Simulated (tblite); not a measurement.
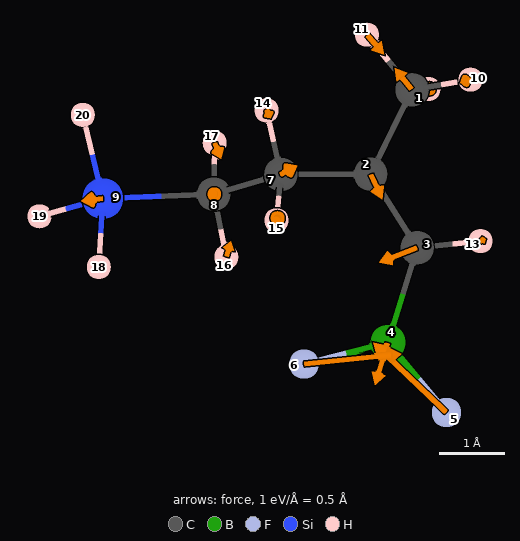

Starting geometry of C5H11BF2Si with the computed forces as orange arrows. The picture is a ball-and-stick view, seen face on.

The calculation used tblite, GFN2-xTB geometry optimisation, gas phase. 

> Is this structure relaxed? If not, where do the atoms go?

It isn't relaxed: the largest force vector, on an F atom, is 3.37 eV/Å. The final displacements have little in common with the starting forces (cosine between the two patterns 0.21). The energy falls by 68.1 kJ/mol in 148 geometry steps. The atom that moves furthest after the best rigid fit is an H atom (0.91 Å). By element the largest moves are H 0.91 Å, F 0.27 Å, C 0.11 Å, Si 0.10 Å, B 0.06 Å. Among the contacts that change: B–F 1.446 → 1.327 Å, C–H 1.120 → 1.089 Å, B–C 1.565 → 1.535 Å, C–Si 1.874 → 1.903 Å. Among the angles between lasting bonds that change: F–B–F 117.8° → 112.7°, C–C–C 119.2° → 115.1°, C–C–C 117.8° → 121.7°. Among other motions, groups turn about C–C by about 50°.

The GFN2-xTB geometry optimisation behind this (20 atoms in its input) took 1.2 s (wall time) on one thread of Arm Neoverse V1, with a peak memory of 0.18 GiB. The host was shared with other jobs, which can slow a run.
